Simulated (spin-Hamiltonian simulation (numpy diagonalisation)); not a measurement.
# Zero-field µSR signal of a muon near ³¹P

Without an applied field, a muon's spin precesses in the fields of nearby nuclear moments. The curve is computed for a muon at rest with two ³¹P nuclei at 1.65 Å, 98° apart, and a third at 2.05 Å, averaged over a powder.

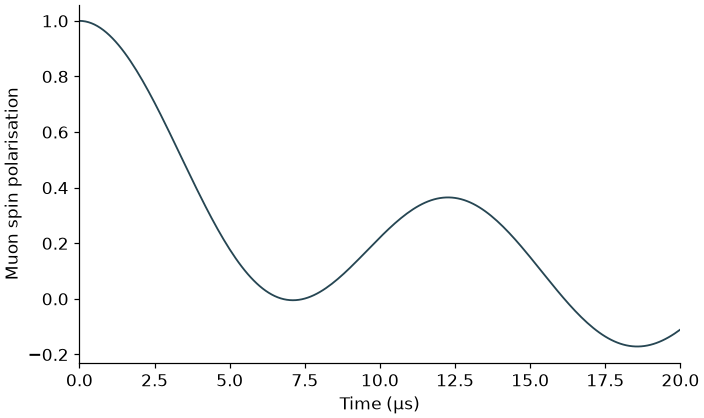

The polarisation first falls to 0.00 at 7.1 µs. The beat pattern contains several frequencies, the strongest near 0.08 MHz. They scale with the dipolar frequency (μ₀/4π) h γ_μ γ_n / r³, 0.034 MHz for the nearest ³¹P nuclei, and so with 1/r³: the signal measures the distance to them. The whole curve is multiplied by a slow Gaussian damping (0.024 µs⁻¹) that stands for all other nuclei, so it tends to zero at long times.
